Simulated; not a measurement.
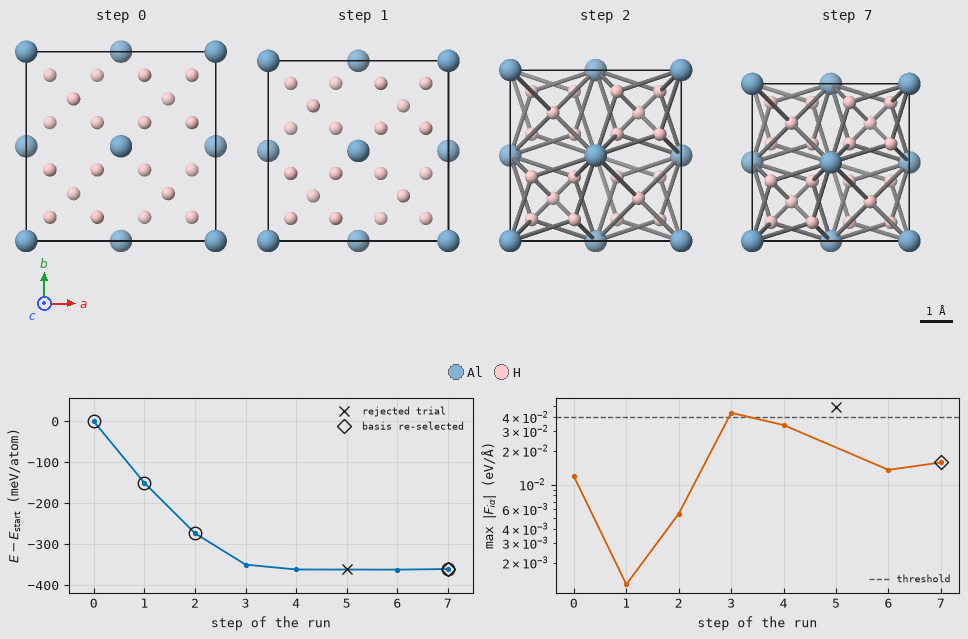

Frames of a relaxation of crystalline AlH₅ (a generated structure, set up in F-43m) (coarse preliminary run), marked on the history of the run. Style: ball-and-stick. Shown: the conventional cell (4 times the calculation's cell), along the c axis. Lengths and directions refer to the drawn axes.

The calculation used DFT PBE, scalar-relativistic, plane waves, PAW. Settings: plane-wave cutoff 420 eV; k-point mesh 6 × 6 × 6; occupations gaussian; smearing width 0.1 eV; no spin polarisation; cell and atoms relaxed; force threshold 0.04 eV/Å; at most 70 steps.

Question: Describe the path.

Answer: The largest moves relative to the cell, 0.055 Å, are those of H atoms. Al stays in place. The volume changes by −42.9 %, with a = b = c 5.956 → 4.941 Å (−17.0 %). Some distances before and after: Al–H 2.579 → 2.140 Å, Al–H 2.469 → 2.059 Å. The space group stays F-43m (No. 216). The energy falls by 360 meV per atom in 5 accepted moves (7 points after the start). The largest force component goes from 0.012 to 0.016 eV/Å. The pressure goes from −19.60 to −0.29 GPa. The line search rejected the trial step at point 5 of the run, counted from 0. The SCF was repeated once at an unchanged geometry on a basis and grid sized afresh for the cell, which shifted the energy by 1.5 meV per atom at most. Energy changes below include the shifts from bases selected anew. From step 0 to 1: volume −13.9 %, energy −150 meV per atom. From step 1 to 2: volume −14.6 %, energy −123 meV per atom. From step 2 to 7: H atoms move most (0.05 Å), volume −22.3 %, energy −87.3 meV per atom.

| step | E − E(0), meV/atom | largest force component, eV/Å | pressure, GPa | volume, Å³/atom | note |
| --- | --- | --- | --- | --- | --- |
| 0 | 0.00 | 0.0119 | -19.60 | 8.805 |  |
| 1 | -149.99 | 0.0013 | -18.89 | 7.579 |  |
| 2 | -273.04 | 0.0055 | -15.71 | 6.472 |  |
| 3 | -349.60 | 0.0439 | -6.87 | 5.465 |  |
| 4 | -361.50 | 0.0341 | -0.13 | 5.035 |  |
| 5 | -360.26 | 0.0498 | -0.02 | 5.026 | rejected |
| 6 | -361.81 | 0.0136 | -0.06 | 5.026 |  |
| 7 | -360.32 | 0.0158 | -0.29 | 5.026 | same geometry, new basis |

Run time: the PBE cell relaxation behind this (6 atoms in its input) took 10 s on one thread of Intel Xeon at 2.7 GHz, with a peak memory of 0.32 GiB. Launch command: `dft run input.yaml --threads 1 --pin off --max-ram 2560MiB --backend cpu --events-out ev --progress --plain --runs-dir out`. The host was shared, and the program was a development build.
